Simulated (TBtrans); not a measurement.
# 13 atomic layers of CdS(001), S-terminated, between Ag(100) leads: one junction, two ways to compute it

The conductance of 13 atomic layers of CdS(001), S-terminated, between Ag(100) leads, counted for one cell of the surface net, at zero bias, for electrons of each energy, on one geometry (PBE, SIESTA), by DZP basis; SZP basis. SZ, SZP and DZP are atomic-orbital bases of growing size. To fit on one net, parts of the stack are strained in the plane by up to 1.2 %. Both spins are treated alike.

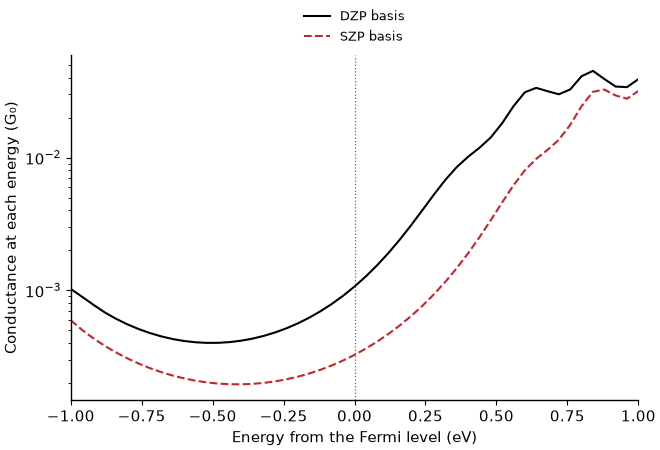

| run | conductance at the Fermi level (G₀ = 2e²/h) |
| --- | --- |
| DZP basis | 0.00107 |
| SZP basis | 0.000327 |

At the Fermi level the largest conductance, 0.00107 G₀ (DZP basis), is 3.3 times the smallest, 0.000327 G₀ (SZP basis). Elsewhere in the window they part by up to a factor of 5.9. Peaks and dips narrower than the step between energies can be missed or misdrawn. PBE makes the gap of a semiconductor too small, which as a rule lets too much through.

Wall times in the study that this comes from, which may hold more runs than are used here (TBtrans, transmission, PBE, Cd6Ag26S7, 39 atoms, k-mesh 6×6×2, transverse mesh 12×12), all on 4 MPI ranks of Arm Neoverse V1, shared host:

| basis | wall time |
| --- | --- |
| DZP | 6.9 min |
| SZP | 2.5 min |

Each time is that of one step. Some steps read the files of earlier runs, which need not all be listed here.
